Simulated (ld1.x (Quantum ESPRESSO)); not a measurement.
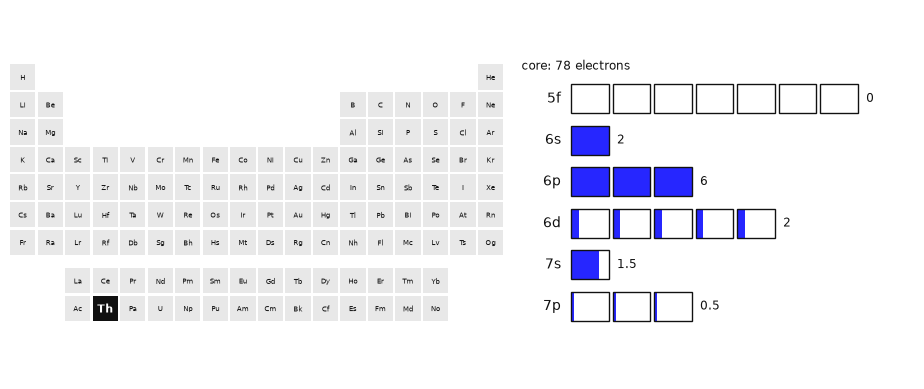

Left, the place of thorium in the periodic table; right, the valence shells of the reference configuration: a box for each of the 2l + 1 orbitals, shaded by the share of the shell that is filled, with the electron count at the right.

# Pseudopotential generation: Th (part 1 of 2)

- system: thorium (Th, Z = 90), core [Xe] 4f14 5d10, reference valence 5f0 6s2 6p6 6d2 7s1.5 7p0.5, valence charge 12.
- method: TM potential, LDA (PZ), scalar-relativistic, made with ld1.x (Quantum ESPRESSO) 7.5

## Log
```
     Program LD1 v.7.5
     --------------------------- All-electron run ----------------------------

     Th
     scalar relativistic calculation

     atomic number is 90.00
     dft =PZ   lsd =0 sic =0 latt =0  beta=0.20 tr2=1.0E-14
     Exchange-correlation= PZ
                           (   1   1   0   0   0   0   0)
     mesh =1289 r(mesh) =  99.50325 a.u. xmin = -7.00 dx = 0.01250
     1 Ry =  13.60569312 eV, c = 137.03599908

     n l     nl                  e(Ry)          e(Ha)          e(eV)
     1 0     1S 1( 2.00)     -8083.5345     -4041.7673   -109982.0900
     2 0     2S 1( 2.00)     -1499.0908      -749.5454    -20396.1691
     2 1     2P 1( 6.00)     -1254.3877      -627.1939    -17066.8141
     3 0     3S 1( 2.00)      -375.7340      -187.8670     -5112.1217
     3 1     3P 1( 6.00)      -307.4562      -153.7281     -4183.1551
     4 0     4S 1( 2.00)       -94.4441       -47.2221     -1284.9777
     4 1     4P 1( 6.00)       -72.1274       -36.0637      -981.3438
     3 2     3D 1(10.00)      -246.2887      -123.1443     -3350.9282
     5 0     5S 1( 2.00)       -20.8767       -10.4383      -284.0419
     5 1     5P 1( 6.00)       -14.0549        -7.0274      -191.2262
     4 2     4D 1(10.00)       -49.0309       -24.5154      -667.0992
     6 0     6S 1( 2.00)        -3.4426        -1.7213       -46.8383
     5 2     5D 1(10.00)        -6.7359        -3.3680       -91.6468
     4 3     4F 1(14.00)       -24.2849       -12.1424      -330.4123
     6 1     6P 1( 6.00)        -1.7741        -0.8870       -24.1377
     5 3     5F 1( 0.00)        -0.3417        -0.1708        -4.6489
     6 2     6D 1( 2.00)        -0.2753        -0.1377        -3.7460
     7 0     7S 1( 1.50)        -0.3675        -0.1838        -5.0006
     7 1     7P 1( 0.50)        -0.1231        -0.0616        -1.6750

     final scf error:  7.0E-15 reached in  32 iterations

     Etot =  -52868.410192 Ry,  -26434.205096 Ha, -719311.364976 eV

     Ekin =   61681.450991 Ry,   30840.725496 Ha,  839218.893568 eV
     Encl = -133411.944725 Ry,  -66705.972363 Ha,-1815161.978871 eV
     Eh   =   19742.432604 Ry,    9871.216302 Ha,  268609.479513 eV
     Exc  =    -880.349063 Ry,    -440.174531 Ha,  -11977.759186 eV

     normalization and overlap integrals

     s(1S/1S) =  1.000000  <r> =   0.0141  <r2> =    0.0003  r(max) =   0.0084
     s(2S/2S) =  1.000000  <r> =   0.0592  <r2> =    0.0042  r(max) =   0.0498
     s(2P/2P) =  1.000000  <r> =   0.0549  <r2> =    0.0037  r(max) =   0.0423
     s(3S/3S) =  1.000000  <r> =   0.1528  <r2> =    0.0267  r(max) =   0.1405
     s(3P/3P) =  1.000000  <r> =   0.1566  <r2> =    0.0285  r(max) =   0.1441
     s(4S/4S) =  1.000000  <r> =   0.3318  <r2> =    0.1242  r(max) =   0.3167
     s(4P/4P) =  1.000000  <r> =   0.3567  <r2> =    0.1445  r(max) =   0.3371
     s(3D/3D) =  1.000000  <r> =   0.1422  <r2> =    0.0236  r(max) =   0.1165
     s(5S/5S) =  1.000000  <r> =   0.6967  <r2> =    0.5425  r(max) =   0.6621
     s(5P/5P) =  1.000000  <r> =   0.7848  <r2> =    0.6911  r(max) =   0.7318
     s(4D/4D) =  1.000000  <r> =   0.3709  <r2> =    0.1583  r(max) =   0.3371
     s(6S/6S) =  1.000000  <r> =   1.5309  <r2> =    2.6159  r(max) =   1.4017
     s(5D/5D) =  1.000000  <r> =   0.9291  <r2> =    0.9804  r(max) =   0.8396
     s(4F/4F) =  1.000000  <r> =   0.3703  <r2> =    0.1610  r(max) =   0.2975
     s(6P/6P) =  1.000000  <r> =   1.8741  <r2> =    3.9486  r(max) =   1.6698
     s(5F/5F) =  1.000000  <r> =   1.5902  <r2> =    3.1601  r(max) =   1.1476
     s(6D/6D) =  1.000000  <r> =   3.0940  <r2> =   11.2617  r(max) =   2.4295
     s(7S/7S) =  1.000000  <r> =   3.9984  <r2> =   18.0214  r(max) =   3.4476
     s(7P/7P) =  1.000000  <r> =   5.7793  <r2> =   38.0946  r(max) =   4.8317

     ------------------------ End of All-electron run ------------------------

     --------------------- Generating NC pseudopotential ---------------------

      Generating local pot.: lloc=0, matching radius rcloc =   2.3000

      Computing core charge for nlcc:

       r > 1.11 : true rho core
       r < 1.11 : rho core = a sin(br)/r    a=  25.62  b=   2.38

      Integrated core pseudo-charge :  17.94

      Wfc   6P  rcut= 3.239  Using Troullier-Martins method

      Wfc   6D  rcut= 3.005  Using Troullier-Martins method

      Wfc   5F  rcut= 1.569  Using Troullier-Martins method

     ------------------- End of pseudopotential generation -------------------

     --------------------------- All-electron run ----------------------------

     Th
     scalar relativistic calculation

     atomic number is 90.00
     dft =PZ   lsd =0 sic =0 latt =0  beta=0.20 tr2=1.0E-14
     Exchange-correlation= PZ
                           (   1   1   0   0   0   0   0)
     mesh =1289 r(mesh) =  99.50325 a.u. xmin = -7.00 dx = 0.01250
     1 Ry =  13.60569312 eV, c = 137.03599908

     n l     nl                  e(Ry)          e(Ha)          e(eV)
     1 0     1S 1( 2.00)     -8083.5345     -4041.7673   -109982.0900
     2 0     2S 1( 2.00)     -1499.0908      -749.5454    -20396.1691
     2 1     2P 1( 6.00)     -1254.3877      -627.1939    -17066.8141
     3 0     3S 1( 2.00)      -375.7340      -187.8670     -5112.1217
     3 1     3P 1( 6.00)      -307.4562      -153.7281     -4183.1551
     4 0     4S 1( 2.00)       -94.4441       -47.2221     -1284.9777
     4 1     4P 1( 6.00)       -72.1274       -36.0637      -981.3438
     3 2     3D 1(10.00)      -246.2887      -123.1443     -3350.9282
     5 0     5S 1( 2.00)       -20.8767       -10.4383      -284.0419
     5 1     5P 1( 6.00)       -14.0549        -7.0274      -191.2262
     4 2     4D 1(10.00)       -49.0309       -24.5154      -667.0992
     6 0     6S 1( 2.00)        -3.4426        -1.7213       -46.8383
     5 2     5D 1(10.00)        -6.7359        -3.3680       -91.6468
     4 3     4F 1(14.00)       -24.2849       -12.1424      -330.4123
     6 1     6P 1( 6.00)        -1.7741        -0.8870       -24.1377
     5 3     5F 1( 0.00)        -0.3417        -0.1708        -4.6489
     6 2     6D 1( 2.00)        -0.2753        -0.1377        -3.7460
     7 0     7S 1( 1.50)        -0.3675        -0.1838        -5.0006
     7 1     7P 1( 0.50)        -0.1231        -0.0616        -1.6750

     final scf error:  7.0E-15 reached in  32 iterations

     Etot =  -52868.410192 Ry,  -26434.205096 Ha, -719311.364976 eV

     Ekin =   61681.450991 Ry,   30840.725496 Ha,  839218.893568 eV
     Encl = -133411.944725 Ry,  -66705.972363 Ha,-1815161.978871 eV
     Eh   =   19742.432604 Ry,    9871.216302 Ha,  268609.479513 eV
     Exc  =    -880.349063 Ry,    -440.174531 Ha,  -11977.759186 eV

     normalization and overlap integrals

     s(1S/1S) =  1.000000  <r> =   0.0141  <r2> =    0.0003  r(max) =   0.0084
     s(2S/2S) =  1.000000  <r> =   0.0592  <r2> =    0.0042  r(max) =   0.0498
     s(2P/2P) =  1.000000  <r> =   0.0549  <r2> =    0.0037  r(max) =   0.0423
     s(3S/3S) =  1.000000  <r> =   0.1528  <r2> =    0.0267  r(max) =   0.1405
     s(3P/3P) =  1.000000  <r> =   0.1566  <r2> =    0.0285  r(max) =   0.1441
     s(4S/4S) =  1.000000  <r> =   0.3318  <r2> =    0.1242  r(max) =   0.3167
     s(4P/4P) =  1.000000  <r> =   0.3567  <r2> =    0.1445  r(max) =   0.3371
     s(3D/3D) =  1.000000  <r> =   0.1422  <r2> =    0.0236  r(max) =   0.1165
     s(5S/5S) =  1.000000  <r> =   0.6967  <r2> =    0.5425  r(max) =   0.6621
     s(5P/5P) =  1.000000  <r> =   0.7848  <r2> =    0.6911  r(max) =   0.7318
     s(4D/4D) =  1.000000  <r> =   0.3709  <r2> =    0.1583  r(max) =   0.3371
     s(6S/6S) =  1.000000  <r> =   1.5309  <r2> =    2.6159  r(max) =   1.4017
     s(5D/5D) =  1.000000  <r> =   0.9291  <r2> =    0.9804  r(max) =   0.8396
     s(4F/4F) =  1.000000  <r> =   0.3703  <r2> =    0.1610  r(max) =   0.2975
     s(6P/6P) =  1.000000  <r> =   1.8741  <r2> =    3.9486  r(max) =   1.6698
     s(5F/5F) =  1.000000  <r> =   1.5902  <r2> =    3.1601  r(max) =   1.1476
     s(6D/6D) =  1.000000  <r> =   3.0940  <r2> =   11.2617  r(max) =   2.4295
     s(7S/7S) =  1.000000  <r> =   3.9984  <r2> =   18.0214  r(max) =   3.4476
     s(7P/7P) =  1.000000  <r> =   5.7793  <r2> =   38.0946  r(max) =   4.8317

     ------------------------ End of All-electron run ------------------------

     Computing logarithmic derivative in   3.51296

       Warning: n=2, l=1 expected 0 nodes, found 1
       Setting wfc to zero for this iteration
       (This warning will only be printed once per wavefunction)

     Computing logarithmic derivative in   3.51296
     Computing the partial wave expansion
       no projector for channel:   0
     R is outside the sphere for l=    1 j= 0.00
     R is outside the sphere for l=    2 j= 0.00
     R is outside the sphere for l=    3 j= 0.00

     ---------------------- Testing the pseudopotential ----------------------

     Th
     scalar relativistic calculation

     atomic number is 90.00   valence charge is 12.00
     dft =PZ   lsd =0 sic =0 latt =0  beta=0.20 tr2=1.0E-14
     mesh =1289 r(mesh) =  99.50325 xmin = -7.00 dx = 0.01250

     n l     nl             e AE (Ry)        e PS (Ry)    De AE-PS (Ry)
     4 3     5F   1( 0.00)       -0.34169       -0.33996       -0.00173
     1 0     6S   1( 2.00)       -3.44255       -3.43382       -0.00873  !
     2 1     6P   1( 6.00)       -1.77409       -1.72432       -0.04977  !
     3 2     6D   1( 2.00)       -0.27533       -0.18220       -0.09312  !
     2 0     7S   1( 1.50)       -0.36754       -0.37396        0.00642  !
     3 1     7P   1( 0.50)       -0.12311       -0.07162       -0.05149  !

     eps = 4.2E-15  iter = 21

     Etot =  -52868.410192 Ry,  -26434.205096 Ha, -719311.364976 eV
     Etotps =  -105.961469 Ry,     -52.980734 Ha,   -1441.679227 eV

     Ekin =      16.266143 Ry,       8.133072 Ha,     221.312156 eV
     Encl =    -138.971397 Ry,     -69.485698 Ha,   -1890.802176 eV
     Ehrt =      57.819024 Ry,      28.909512 Ha,     786.667891 eV
     Ecxc =     -44.464861 Ry,     -22.232431 Ha,    -604.975254 eV
     (Ecc =     -31.602869 Ry,     -15.801434 Ha,    -429.978935 eV)
     Epseu=       3.389622 Ry,       1.694811 Ha,      46.118157 eV

     ---------------------- End of pseudopotential test ----------------------
```

## Output of the test run (extracts)
```
     ---------------------- Testing the pseudopotential ----------------------

     Th
     scalar relativistic calculation

     atomic number is 90.00   valence charge is 12.00
     dft =PZ   lsd =0 sic =0 latt =0  beta=0.20 tr2=1.0E-14
     mesh =1289 r(mesh) =  99.50325 xmin = -7.00 dx = 0.01250

     n l     nl             e AE (Ry)        e PS (Ry)    De AE-PS (Ry)
     4 3     5F   1( 0.00)       -0.34169       -0.33996       -0.00173
     1 0     6S   1( 2.00)       -3.44255       -3.43382       -0.00873  !
     2 1     6P   1( 6.00)       -1.77409       -1.72432       -0.04977  !
     3 2     6D   1( 2.00)       -0.27533       -0.18220       -0.09312  !
     2 0     7S   1( 1.50)       -0.36754       -0.37396        0.00642  !
     3 1     7P   1( 0.50)       -0.12311       -0.07162       -0.05149  !

     eps = 3.8E-15  iter = 21

     Etot =  -52868.410192 Ry,  -26434.205096 Ha, -719311.364976 eV
     Etotps =  -105.961469 Ry,     -52.980734 Ha,   -1441.679226 eV

     Ekin =      16.266143 Ry,       8.133072 Ha,     221.312156 eV
     Encl =    -138.971397 Ry,     -69.485698 Ha,   -1890.802176 eV
     Ehrt =      57.819024 Ry,      28.909512 Ha,     786.667891 eV
     Ecxc =     -44.464861 Ry,     -22.232431 Ha,    -604.975254 eV
     (Ecc =     -31.602869 Ry,     -15.801434 Ha,    -429.978935 eV)
     Epseu=       3.389622 Ry,       1.694811 Ha,      46.118157 eV

     ---------------------- End of pseudopotential test ----------------------

     ---------------------- Testing the pseudopotential ----------------------

     Th
     scalar relativistic calculation

     atomic number is 90.00   valence charge is 12.00
     dft =PZ   lsd =0 sic =0 latt =0  beta=0.20 tr2=1.0E-14
     mesh =1289 r(mesh) =  99.50325 xmin = -7.00 dx = 0.01250

     n l     nl             e AE (Ry)        e PS (Ry)    De AE-PS (Ry)
     4 3     5F   1( 0.00)       -0.29307       -0.27182       -0.02125  !
     1 0     6S   1( 2.00)       -3.39292       -3.36520       -0.02772  !
     2 1     6P   1( 6.00)       -1.72545       -1.65967       -0.06578  !
     3 2     6D   1( 2.00)       -0.23603       -0.13359       -0.10244  !
     2 0     7S   1( 2.00)       -0.33612       -0.32892       -0.00720  !
     3 1     7P   1( 0.00)       -0.09826       -0.04597       -0.05228  !

     eps = 3.5E-15  iter = 20

     Etot =  -52868.530616 Ry,  -26434.265308 Ha, -719313.003428 eV
     Etotps =  -106.107757 Ry,     -53.053878 Ha,   -1443.669573 eV
     dEtot_ae =      -0.120424 Ry
     dEtot_ps =      -0.146288 Ry,   Delta E=       0.025864 Ry

     Ekin =      16.255319 Ry,       8.127660 Ha,     221.164883 eV
     Encl =    -139.673403 Ry,     -69.836702 Ha,   -1900.353464 eV
     Ehrt =      58.542721 Ry,      29.271361 Ha,     796.514301 eV
     Ecxc =     -44.569654 Ry,     -22.284827 Ha,    -606.401039 eV
     (Ecc =     -31.602869 Ry,     -15.801434 Ha,    -429.978935 eV)
     Epseu=       3.337261 Ry,       1.668630 Ha,      45.405745 eV

     ---------------------- End of pseudopotential test ----------------------

     ---------------------- Testing the pseudopotential ----------------------

     Th
     scalar relativistic calculation

     atomic number is 90.00   valence charge is 12.00
     dft =PZ   lsd =0 sic =0 latt =0  beta=0.20 tr2=1.0E-14
     mesh =1289 r(mesh) =  99.50325 xmin = -7.00 dx = 0.01250

     n l     nl             e AE (Ry)        e PS (Ry)    De AE-PS (Ry)
     4 3     5F   1( 0.00)       -0.73691       -0.76155        0.02465  !
     1 0     6S   1( 2.00)       -3.83927       -3.85595        0.01667  !
     2 1     6P   1( 6.00)       -2.16959       -2.14099       -0.02860  !
     3 2     6D   1( 2.00)       -0.64933       -0.56996       -0.07937  !
     2 0     7S   1( 1.00)       -0.71419       -0.75205        0.03786  !
     3 1     7P   1( 0.00)       -0.41514       -0.38268       -0.03246  !

     eps = 6.6E-15  iter = 21

     Etot =  -52868.009188 Ry,  -26434.004594 Ha, -719305.909038 eV
     Etotps =  -105.573088 Ry,     -52.786544 Ha,   -1436.395042 eV
     dEtot_ae =       0.401004 Ry
     dEtot_ps =       0.388380 Ry,   Delta E=       0.012624 Ry

     Ekin =      16.097835 Ry,       8.048917 Ha,     219.022201 eV
     Encl =    -134.151037 Ry,     -67.075519 Ha,   -1825.217844 eV
     Ehrt =      53.103338 Ry,      26.551669 Ha,     722.507716 eV
     Ecxc =     -44.084713 Ry,     -22.042357 Ha,    -599.803080 eV
     (Ecc =     -31.602869 Ry,     -15.801434 Ha,    -429.978935 eV)
     Epseu=       3.461490 Ry,       1.730745 Ha,      47.095965 eV

     ---------------------- End of pseudopotential test ----------------------

     ---------------------- Testing the pseudopotential ----------------------

     Th
     scalar relativistic calculation

     atomic number is 90.00   valence charge is 12.00
     dft =PZ   lsd =0 sic =0 latt =0  beta=0.20 tr2=1.0E-14
     mesh =1289 r(mesh) =  99.50325 xmin = -7.00 dx = 0.01250

     n l     nl             e AE (Ry)        e PS (Ry)    De AE-PS (Ry)
     4 3     5F   1( 0.00)       -1.24217       -1.34085        0.09867  !
     1 0     6S   1( 2.00)       -4.34841       -4.43627        0.08786  !
     2 1     6P   1( 6.00)       -2.67314       -2.70458        0.03144  !
     3 2     6D   1( 2.00)       -1.11047       -1.07410       -0.03637  !
     2 0     7S   1( 0.00)       -1.12429       -1.23721        0.11292  !
     3 1     7P   1( 0.00)       -0.76441       -0.78340        0.01899  !

     eps = 8.7E-15  iter = 16

     Etot =  -52867.091889 Ry,  -26433.545945 Ha, -719293.428548 eV
     Etotps =  -104.583197 Ry,     -52.291598 Ha,   -1422.926881 eV
     dEtot_ae =       1.318303 Ry
     dEtot_ps =       1.378272 Ry,   Delta E=      -0.059969 Ry

     Ekin =      15.705173 Ry,       7.852586 Ha,     213.679762 eV
     Encl =    -127.633384 Ry,     -63.816692 Ha,   -1736.540658 eV
     Ehrt =      47.234989 Ry,      23.617495 Ha,     642.664765 eV
     Ecxc =     -43.493085 Ry,     -21.746542 Ha,    -591.753562 eV
     (Ecc =     -31.602869 Ry,     -15.801434 Ha,    -429.978935 eV)
     Epseu=       3.603110 Ry,       1.801555 Ha,      49.022811 eV

     ---------------------- End of pseudopotential test ----------------------

     ---------------------- Testing the pseudopotential ----------------------

     Th
     scalar relativistic calculation

     atomic number is 90.00   valence charge is 12.00
     dft =PZ   lsd =0 sic =0 latt =0  beta=0.20 tr2=1.0E-14
     mesh =1289 r(mesh) =  99.50325 xmin = -7.00 dx = 0.01250

     n l     nl             e AE (Ry)        e PS (Ry)    De AE-PS (Ry)
     4 3     5F   1( 1.00)       -0.45308       -0.51703        0.06395  !
     1 0     6S   1( 2.00)       -3.54992       -3.60960        0.05968  !
     2 1     6P   1( 6.00)       -1.93701       -1.94222        0.00521  !
     3 2     6D   1( 2.00)       -0.52656       -0.48084       -0.04572  !
     2 0     7S   1( 0.00)       -0.63558       -0.67290        0.03733  !
     3 1     7P   1( 0.00)       -0.36749       -0.35274       -0.01475  !

     eps = 6.6E-15  iter = 16

     Etot =  -52867.927886 Ry,  -26433.963943 Ha, -719304.802862 eV
     Etotps =  -105.498787 Ry,     -52.749394 Ha,   -1435.384127 eV
     dEtot_ae =       0.482306 Ry
     dEtot_ps =       0.462681 Ry,   Delta E=       0.019625 Ry

     Ekin =      23.637714 Ry,      11.818857 Ha,     321.607481 eV
     Encl =    -137.323809 Ry,     -68.661905 Ha,   -1868.385607 eV
     Ehrt =      55.187218 Ry,      27.593609 Ha,     750.860353 eV
     Ecxc =     -44.558142 Ry,     -22.279071 Ha,    -606.244411 eV
     (Ecc =     -31.602869 Ry,     -15.801434 Ha,    -429.978935 eV)
     Epseu=      -2.441768 Ry,      -1.220884 Ha,     -33.221943 eV

     ---------------------- End of pseudopotential test ----------------------

     ---------------------- Testing the pseudopotential ----------------------

     Th
     scalar relativistic calculation

     atomic number is 90.00   valence charge is 12.00
     dft =PZ   lsd =0 sic =0 latt =0  beta=0.20 tr2=1.0E-14
     mesh =1289 r(mesh) =  99.50325 xmin = -7.00 dx = 0.01250

     n l     nl             e AE (Ry)        e PS (Ry)    De AE-PS (Ry)
     4 3     5F   1( 0.00)       -2.66862       -2.77744        0.10882  !
     1 0     6S   1( 2.00)       -5.78848       -5.88284        0.09435  !
     2 1     6P   1( 6.00)       -4.06244       -4.11151        0.04907  !
     3 2     6D   1( 0.00)       -2.33046       -2.32438       -0.00608  !
     2 0     7S   1( 0.00)       -2.15507       -1.32025       -0.83482  !
     3 1     7P   1( 0.00)       -1.64984       -1.77090        0.12106  !

     eps = 1.1E-15  iter =  9

     Etot =  -52863.683609 Ry,  -26431.841805 Ha, -719247.056539 eV
     Etotps =  -101.219475 Ry,     -50.609737 Ha,   -1377.161114 eV
     dEtot_ae =       4.726583 Ry
     dEtot_ps =       4.741994 Ry,   Delta E=      -0.015411 Ry

     Ekin =      13.262458 Ry,       6.631229 Ha,     180.444934 eV
     Encl =    -109.596181 Ry,     -54.798091 Ha,   -1491.132008 eV
     Ehrt =      34.361788 Ry,      17.180894 Ha,     467.515947 eV
     Ecxc =     -42.191335 Ry,     -21.095668 Ha,    -574.042361 eV
     (Ecc =     -31.602869 Ry,     -15.801434 Ha,    -429.978935 eV)
     Epseu=       2.943795 Ry,       1.471898 Ha,      40.052375 eV

     ---------------------- End of pseudopotential test ----------------------
```

(Continued in part 2.) Outcome of the run: generated; the Bessel test doesn't meet the 6d level; the pseudo-atom misses its reference levels by up to 1.27 eV (6d); ld1.x warns of wrong node counts.

The calculation behind this took 9.3 s of wall time on one thread (processor not recorded).
